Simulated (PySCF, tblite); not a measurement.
# C2H4S: deprotonation, part 2 of 2

tblite 0.8.0 and PySCF 2.14.0. Atoms count from 0.

## (11) Single point (C₂H₃S−, C=C[S-], multiplicity 1): wB97X-D3(BJ)/ma-def2-TZVP

Geometry: PBE0-D3(BJ)/ma-def2-SVP.

Job settings and geometry (Å):

```
{"job": {"kind": "sp", "xc": "wB97X", "basis": "ma-def2-TZVP", "d3": "d3bj", "grid": 2}, "charge": -1, "multiplicity": 1}
C     -0.581571    -0.214977    -0.113059
C      0.743377     0.059139    -0.245140
S      2.114556    -0.894245     0.198806
H     -1.339964     0.503140    -0.449238
H     -0.926649    -1.155704     0.330568
H      0.978891     1.036150    -0.705392
```

Log:

```text
coarse grid: 5656 points
cycle   1  E = -476.2521381982  dE =  1.202e-01  |g| = 3.865e-01  |ddm| = 1.764e+00
cycle   2  E = -476.2938614086  dE = -4.172e-02  |g| = 2.966e-01  |ddm| = 1.052e+00
cycle   3  E = -476.3149337104  dE = -2.107e-02  |g| = 4.065e-02  |ddm| = 4.103e-01
cycle   4  E = -476.3153368071  dE = -4.031e-04  |g| = 1.655e-02  |ddm| = 8.397e-02
cycle   5  E = -476.3154422623  dE = -1.055e-04  |g| = 6.455e-03  |ddm| = 4.890e-02
cycle   6  E = -476.3154617236  dE = -1.946e-05  |g| = 1.167e-03  |ddm| = 2.275e-02
cycle   7  E = -476.3154634341  dE = -1.711e-06  |g| = 3.944e-04  |ddm| = 1.066e-02
final grid: 50280 points
cycle   8  E = -476.3132729266  dE = -1.553e-05  |g| = 2.366e-03  |ddm| = 2.348e-02
cycle   9  E = -476.3132733762  dE = -4.496e-07  |g| = 2.076e-03  |ddm| = 3.548e-03
cycle  10  E = -476.3132743667  dE = -9.905e-07  |g| = 1.406e-04  |ddm| = 1.987e-03
cycle  11  E = -476.3132743815  dE = -1.482e-08  |g| = 7.411e-05  |ddm| = 7.628e-04
cycle  12  E = -476.3132743843  dE = -2.854e-09  |g| = 2.357e-05  |ddm| = 3.496e-04
converged SCF energy = -476.3132743843
```

Run time: 3.5 s. Hardware: 1 thread of Arm Neoverse V1, shared host; peak memory 0.49 GiB.

## (12) Optimising the geometry with GFN2-xTB

This step treats C₂H₃S−, `C[C-]=S`.

Job settings and geometry (Å):

```
{"job": {"kind": "relax", "xc": "GFN2-xTB", "basis": "xTB"}, "charge": -1, "multiplicity": 1}
C     -0.643500    -0.058000     0.116900
C      0.772300     0.139500    -0.200500
S      1.958200    -1.000300    -0.048800
H     -0.981300     0.695400     0.863300
H     -1.259500     0.165200    -0.769100
H     -0.894000    -1.070400     0.461700
```

Log:

```text
step      E/eV     max force
  0    -249.17929    2.687
  1    -249.29002    1.453
  2    -249.34947    0.683
  3    -249.36683    0.561
  4    -249.37991    0.291
  5    -249.38600    0.314
  6    -249.39000    0.256
  7    -249.39269    0.200
  8    -249.39515    0.174
  9    -249.39712    0.137
 10    -249.39840    0.102
 11    -249.39912    0.088
 12    -249.39967    0.080
 13    -249.40007    0.066
 14    -249.40026    0.039
 15    -249.40031    0.013
 16    -249.40032    0.007
```

Step by step:

```tsv
step	energy from step 0 (eV)	largest force (eV/Å)
0	0.0000	2.6867
1	-0.1107	1.4529
2	-0.1702	0.6832
3	-0.1875	0.5606
4	-0.2006	0.2911
5	-0.2067	0.3145
6	-0.2107	0.2563
7	-0.2134	0.1996
8	-0.2159	0.1743
9	-0.2178	0.1370
10	-0.2191	0.1020
11	-0.2198	0.0881
12	-0.2204	0.0801
13	-0.2208	0.0659
14	-0.2210	0.0395
15	-0.2210	0.0132
16	-0.2210	0.0073
```

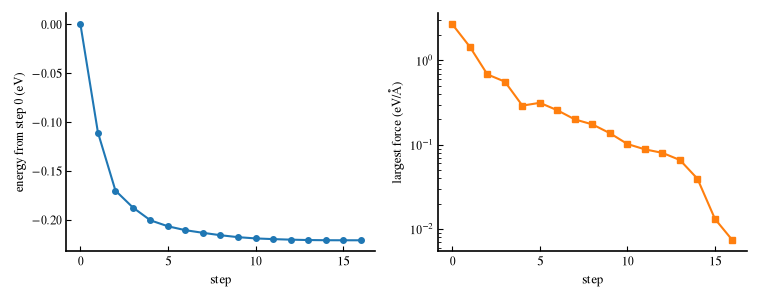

Energy and largest force along the relaxation.

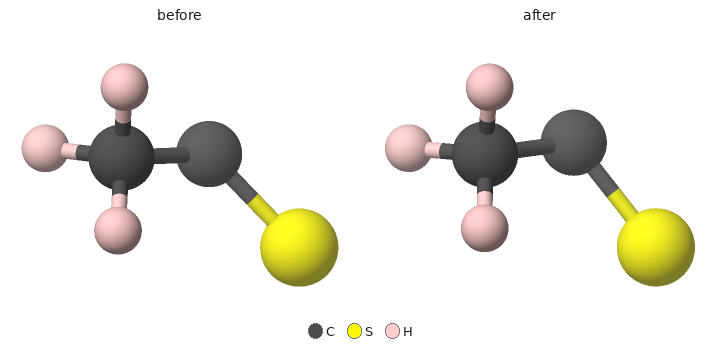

Before and after, at one scale.

Distances of close pairs at the start and the end, largest changes first:

```tsv
bond	before (Å)	after (Å)	change (Å)
C0–C1	1.464	1.530	+0.066
C1–S2	1.652	1.679	+0.027
C0–H3	1.113	1.097	-0.016
C0–H4	1.102	1.097	-0.005
C0–H5	1.098	1.100	+0.002
```

The next job starts from the end point, and lists it.

## (13) Harmonic vibrations with GFN2-xTB

Job settings and geometry (Å):

```
{"job": {"kind": "ir", "xc": "GFN2-xTB", "basis": "xTB"}, "charge": -1, "multiplicity": 1}
C     -0.638663    -0.054632     0.110257
C      0.816413     0.260469    -0.242641
S      1.843565    -1.047413    -0.013940
H     -0.965637     0.654158     0.881272
H     -1.254879     0.133289    -0.777766
H     -0.848549    -1.074463     0.466309
```

Log:

```text
mode    cm-1     km/mol
  1      66.8      3.20
  2     379.3      2.76
  3     794.3     14.41
  4     869.8      0.79
  5     989.6     85.75
  6    1068.3      3.53
  7    1356.0     13.66
  8    1499.5      2.36
  9    1500.4      0.74
 10    2824.1    129.53
 11    2892.4    116.75
 12    2912.9    106.72
ZPE 102.600  H(298)-E 116.076  G(298)-E 33.762 kJ/mol  S 276.08 J/(mol K)
```

Which atoms move in the most intense modes:

```tsv
cm⁻¹	km/mol	atoms
67	3.2	H4 33 %, H3 33 %, H5 17 %, C1 14 %
794	14.4	C1 27 %, C0 25 %, S2 19 %, H4 11 %
990	85.8	C1 63 %, C0 22 %
1068	3.5	C1 37 %, H5 27 %, C0 15 %
1356	13.7	H3 29 %, H4 29 %, H5 26 %, C0 16 %
2824	129.5	H5 92 %
2892	116.8	H3 48 %, H4 44 %
2913	106.7	H4 49 %, H3 46 %
```

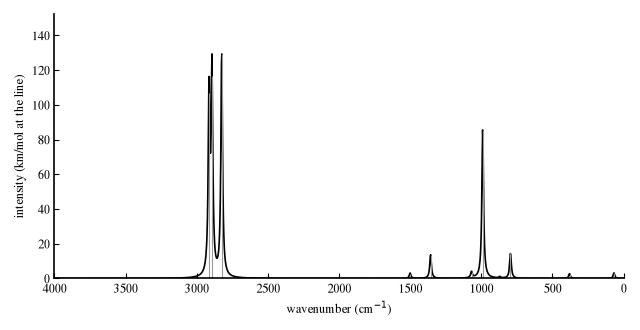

The infrared spectrum from these modes, unscaled. Lines are broadened to a width of 14 cm⁻¹ (Lorentzian).

## (14) Optimising the geometry at PBE0-D3(BJ)/ma-def2-SVP

This step treats C2H3S−, `C[C-]=S`.

Settings changed since step 13:

```diff
@@ -1,2 +1,2 @@
-{"job": {"kind": "ir", "xc": "GFN2-xTB", "basis": "xTB"}, "charge": -1, "multiplicity": 1}
+{"job": {"xc": "PBE0", "basis": "ma-def2-SVP", "d3": "d3bj", "grid": 1, "kind": "geom"}, "charge": -1, "multiplicity": 1}
 C     -0.638663    -0.054632     0.110257
```

Log:

```text
step   0  E = -475.74625019  max force = 0.013278
step   1  E = -475.74658541  max force = 0.005532
step   2  E = -475.74673687  max force = 0.001327
step   3  E = -475.74676966  max force = 0.000711
step   4  E = -475.74680084  max force = 0.001934
step   5  E = -475.74684728  max force = 0.002437
step   6  E = -475.74688168  max force = 0.001610
step   7  E = -475.74689031  max force = 0.000378
optimisation converged
```

Wall time 8.8 s (1 thread of Arm Neoverse V1, shared host).

Relaxation path:

```tsv
step	energy from step 0 (eV)	largest force component (eV/Å)
0	0.0000	0.6828
1	-0.0091	0.2845
2	-0.0132	0.0682
3	-0.0141	0.0366
4	-0.0150	0.0995
5	-0.0162	0.1253
6	-0.0172	0.0828
7	-0.0174	0.0194
```

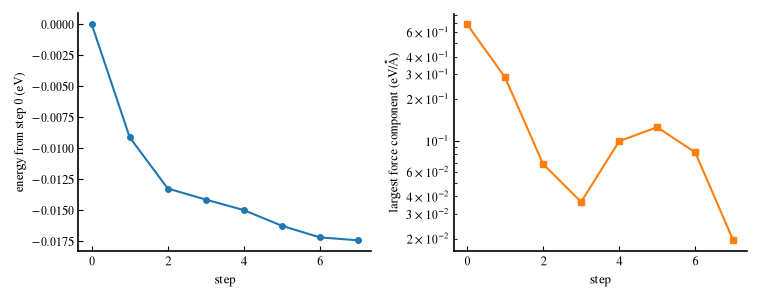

Energy and largest force along the relaxation.

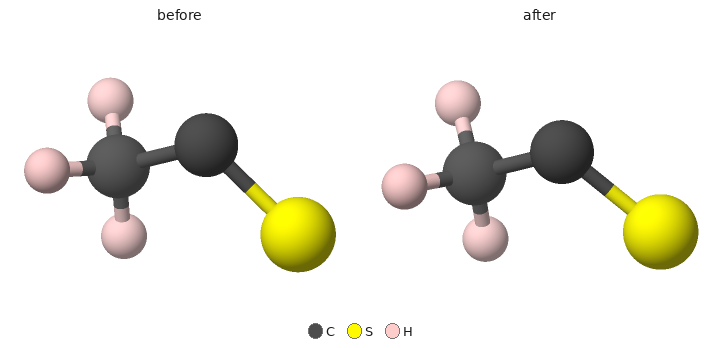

The geometry before (left) and after (right).

Distances of close pairs at the start and the end, largest changes first:

```tsv
bond	before (Å)	after (Å)	change (Å)
C0–C1	1.530	1.508	-0.022
C0–H5	1.100	1.117	+0.016
C1–S2	1.679	1.668	-0.011
C0–H4	1.097	1.107	+0.010
C0–H3	1.097	1.107	+0.010
```

The end geometry stands in the next job.

```tsv
at the end point	value
point group (found at 0.08 Å tolerance)	Cs
rotational constants (GHz, main isotopes)	51.036, 6.135, 5.666
```

## (15) Harmonic vibrations (C2H3S−, C[C-]=S, multiplicity 1): PBE0-D3(BJ)/ma-def2-SVP

Job settings and geometry (Å):

```
{"job": {"xc": "PBE0", "basis": "ma-def2-SVP", "d3": "d3bj", "grid": 2, "kind": "hessian"}, "charge": -1, "multiplicity": 1}
C     -0.626646    -0.054362     0.136944
C      0.806118     0.251679    -0.222147
S      1.826751    -1.066350    -0.172000
H     -0.919209     0.581626     0.994227
H     -1.280795     0.279255    -0.691424
H     -0.853400    -1.121045     0.377791
```

Log:

```text
coarse grid: 5656 points
cycle   1  E = -475.6422410673  dE =  7.081e-02  |g| = 3.537e-01  |ddm| = 2.677e+00
cycle   2  E = -475.6161795611  dE =  2.606e-02  |g| = 4.710e-01  |ddm| = 1.212e+01
cycle   3  E = -475.6974696980  dE = -8.129e-02  |g| = 6.596e-02  |ddm| = 9.955e+00
cycle   4  E = -475.6980965392  dE = -6.268e-04  |g| = 4.440e-02  |ddm| = 1.484e-01
cycle   5  E = -475.6986589589  dE = -5.624e-04  |g| = 1.222e-02  |ddm| = 1.112e-01
cycle   6  E = -475.6987062265  dE = -4.727e-05  |g| = 2.191e-03  |ddm| = 7.310e-02
cycle   7  E = -475.6987077730  dE = -1.547e-06  |g| = 3.976e-04  |ddm| = 2.123e-02
final grid: 50280 points
cycle   8  E = -475.7468845093  dE =  7.818e-07  |g| = 7.640e-03  |ddm| = 6.829e-02
cycle   9  E = -475.7468323502  dE =  5.216e-05  |g| = 1.505e-02  |ddm| = 4.128e-02
cycle  10  E = -475.7469010249  dE = -6.867e-05  |g| = 1.370e-03  |ddm| = 2.917e-02
cycle  11  E = -475.7469015622  dE = -5.374e-07  |g| = 1.352e-04  |ddm| = 4.578e-03
cycle  12  E = -475.7469015687  dE = -6.472e-09  |g| = 2.164e-05  |ddm| = 5.694e-04
cycle  13  E = -475.7469015689  dE = -1.800e-10  |g| = 6.355e-06  |ddm| = 3.781e-04
cycle  14  E = -475.7469015689  dE = -1.069e-11  |g| = 1.970e-06  |ddm| = 5.605e-05
converged SCF energy = -475.7469015689

mode    cm-1
  1     119.5
  2     403.2
  3     801.4
  4     904.9
  5    1043.3
  6    1087.8
  7    1307.7
  8    1412.5
  9    1424.1
 10    2892.0
 11    3041.6
 12    3070.6
ZPE 104.724  H(298)-E 117.836  G(298)-E 36.304 kJ/mol  S 273.46 J/(mol K)
```

It took 24 s on 1 thread of Arm Neoverse V1, shared host; peak memory 1 GiB.

Zero-point energy 104.72 kJ/mol (xTB gave 102.60).

## (16) Single point (C₂H₃S−, C[C-]=S, multiplicity 1): wB97X-D3(BJ)/ma-def2-TZVP

Geometry: PBE0-D3(BJ)/ma-def2-SVP.

Job settings and geometry (Å):

```
{"job": {"kind": "sp", "xc": "wB97X", "basis": "ma-def2-TZVP", "d3": "d3bj", "grid": 2}, "charge": -1, "multiplicity": 1}
C     -0.626646    -0.054362     0.136944
C      0.806118     0.251679    -0.222147
S      1.826751    -1.066350    -0.172000
H     -0.919209     0.581626     0.994227
H     -1.280795     0.279255    -0.691424
H     -0.853400    -1.121045     0.377791
```

Log:

```text
coarse grid: 5656 points
cycle   1  E = -476.1935774311  dE =  7.296e-02  |g| = 3.493e-01  |ddm| = 1.841e+00
cycle   2  E = -476.2326390844  dE = -3.906e-02  |g| = 2.719e-01  |ddm| = 1.222e+00
cycle   3  E = -476.2502637785  dE = -1.762e-02  |g| = 5.285e-02  |ddm| = 4.277e-01
cycle   4  E = -476.2510882410  dE = -8.245e-04  |g| = 2.796e-02  |ddm| = 1.152e-01
cycle   5  E = -476.2514218698  dE = -3.336e-04  |g| = 9.844e-03  |ddm| = 8.017e-02
cycle   6  E = -476.2515039713  dE = -8.210e-05  |g| = 2.550e-03  |ddm| = 5.167e-02
cycle   7  E = -476.2515153276  dE = -1.136e-05  |g| = 9.856e-04  |ddm| = 2.699e-02
cycle   8  E = -476.2515166016  dE = -1.274e-06  |g| = 3.941e-04  |ddm| = 1.004e-02
final grid: 50280 points
cycle   9  E = -476.2495074590  dE = -1.775e-05  |g| = 2.595e-03  |ddm| = 2.479e-02
cycle  10  E = -476.2495074063  dE =  5.273e-08  |g| = 2.704e-03  |ddm| = 5.450e-03
cycle  11  E = -476.2495091583  dE = -1.752e-06  |g| = 2.551e-04  |ddm| = 2.516e-03
cycle  12  E = -476.2495091839  dE = -2.559e-08  |g| = 1.392e-04  |ddm| = 7.181e-04
cycle  13  E = -476.2495091916  dE = -7.656e-09  |g| = 2.811e-05  |ddm| = 3.735e-04
converged SCF energy = -476.2495091916
```

It took 2.2 s on 1 thread of Arm Neoverse V1, shared host; peak memory 0.49 GiB.

## (17) Single point (C₂H₃S radical): wB97X-D3(BJ)/ma-def2-TZVP

Geometry: PBE0-D3(BJ)/ma-def2-SVP, that of another charge or spin state.

Job settings and geometry (Å):

```
{"job": {"kind": "sp", "xc": "wB97X", "basis": "ma-def2-TZVP", "d3": "d3bj", "grid": 2}, "charge": 0, "multiplicity": 2}
C     -0.626646    -0.054362     0.136944
C      0.806118     0.251679    -0.222147
S      1.826751    -1.066350    -0.172000
H     -0.919209     0.581626     0.994227
H     -1.280795     0.279255    -0.691424
H     -0.853400    -1.121045     0.377791
```

Log:

```text
final grid: 50280 points
cycle   1  E = -476.1843797572  dE = -2.918e-02  |g| = 1.614e-01  |ddm| = 6.038e-01
cycle   2  E = -476.1830598318  dE =  1.320e-03  |g| = 1.650e-01  |ddm| = 2.260e-01
cycle   3  E = -476.1973612322  dE = -1.430e-02  |g| = 3.456e-02  |ddm| = 1.311e-01
cycle   4  E = -476.1979711761  dE = -6.099e-04  |g| = 5.863e-03  |ddm| = 2.878e-02
cycle   5  E = -476.1980530006  dE = -8.182e-05  |g| = 3.042e-03  |ddm| = 2.035e-02
cycle   6  E = -476.1980858486  dE = -3.285e-05  |g| = 1.878e-03  |ddm| = 9.977e-03
cycle   7  E = -476.1981060213  dE = -2.017e-05  |g| = 1.297e-03  |ddm| = 7.010e-03
cycle   8  E = -476.1981213993  dE = -1.538e-05  |g| = 7.225e-04  |ddm| = 8.206e-03
cycle   9  E = -476.1981267242  dE = -5.325e-06  |g| = 3.445e-04  |ddm| = 5.913e-03
cycle  10  E = -476.1981276338  dE = -9.096e-07  |g| = 1.742e-04  |ddm| = 2.568e-03
cycle  11  E = -476.1981278014  dE = -1.676e-07  |g| = 1.063e-04  |ddm| = 8.748e-04
cycle  12  E = -476.1981278773  dE = -7.588e-08  |g| = 6.697e-05  |ddm| = 4.853e-04
cycle  13  E = -476.1981279032  dE = -2.588e-08  |g| = 5.323e-05  |ddm| = 3.164e-04
cycle  14  E = -476.1981279165  dE = -1.333e-08  |g| = 1.750e-05  |ddm| = 2.789e-04
cycle  15  E = -476.1981279183  dE = -1.801e-09  |g| = 7.591e-06  |ddm| = 1.102e-04
converged SCF energy = -476.1981279183
```

It took 6.2 s on 1 thread of Arm Neoverse V1, shared host; peak memory 0.5 GiB.

## (18) Deprotonation: wB97X-D3(BJ)/ma-def2-TZVP

This step combines the energies above: geometries from PBE0-D3(BJ)/ma-def2-SVP, zero-point and thermal terms from PBE0-D3(BJ)/ma-def2-SVP.

Job settings and geometry (Å):

```
{"job": {"kind": "ac", "geom": {"xc": "PBE0", "basis": "ma-def2-SVP", "d3": "d3bj", "grid": 1}, "hess": 1, "level": {"xc": "wB97X", "basis": "ma-def2-TZVP", "d3": "d3bj"}}, "charge": 0, "multiplicity": 1}
C     -0.659746    -0.051860     0.122170
C      0.783003     0.130800    -0.177437
S      1.940790    -0.992705    -0.051996
H     -0.978807     0.680777     0.883902
H     -1.256272     0.169079    -0.780455
H     -0.882963    -1.068663     0.470457
H      1.060645     1.142272    -0.520970
```

Output (the driver's rows laid out field by field):

```text
deprotonation site by site, wB97X-D3(BJ)/ma-def2-TZVP // PBE0-D3(BJ)/ma-def2-SVP

row 1
  formula                 C2H3S
  charge                  -1
  multiplicity            1
  smiles                  C=C[S-]
  kept                    yes
  pieces                  1
  point_group             Cs
  atom                    0
  element                 C
  electronic              1485.7
  enthalpy                1458.23
  free_energy             1428.59
  share_gas               1.0

row 2
  formula                 C2H3S
  charge                  -1
  multiplicity            1
  smiles                  C[C-]=S
  kept                    yes
  pieces                  1
  point_group             Cs
  atom                    1
  element                 C
  electronic              1653.11
  enthalpy                1623.3
  free_energy             1590.67
  vertical_detachment_ev  1.398
  share_gas               4.025e-29
```

It took 1.9 min on 1 thread of Arm Neoverse V1, shared host; peak memory 0.5 GiB.

Energy needed to remove a proton (kJ/mol, gas phase, 298 K for the thermal columns):

```tsv
site	product	electronic	enthalpy	free energy
C0	C=C[S-]	1485.7	1458.2	1428.6
C1	C[C-]=S	1653.1	1623.3	1590.7
```

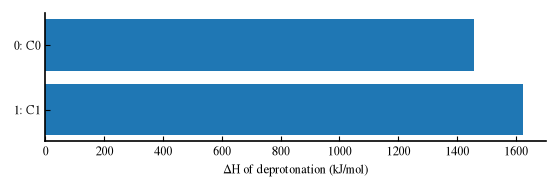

Energy needed to remove a proton, as enthalpies.

## (19) What came out

This closing draws on all 2 parts.

| quantity | value |
| --- | --- |
| strongest single infrared mode (GFN2-xTB) | 1321 cm⁻¹, 92 km/mol |
| zero-point energy (GFN2-xTB) | 32.8 kcal/mol |
| point group | Cs |
| rotational constants (main isotopes) | 49.22, 5.73, 5.30 GHz |
| surface potential, least and greatest | -1.07 V and 1.18 V |
| ΔH of deprotonation, C0 (wB97X-D3(BJ)/ma-def2-TZVP) | 1458.2 kJ/mol |
| ΔH of deprotonation, C1 (wB97X-D3(BJ)/ma-def2-TZVP) | 1623.3 kJ/mol |

What this shows: No mode is imaginary among the 15: a minimum at this level. The strongest single mode, at 1321 cm⁻¹, moves mainly C1 and H6. GFN2-xTB is a fitted tight-binding method: band positions and strengths are rough. Its intensities can rank the bands wrongly. Relaxing lowered the energy by 0.018 eV in 3 steps; the close pair that moved most is C1–H6, from 1.087 to 1.104 Å (PBE0/ma-def2-SVP). At wB97X-D3(BJ)/ma-def2-TZVP the ΔH of deprotonation runs from 1458.2 kJ/mol (C0) to 1623.3 kJ/mol (C1).
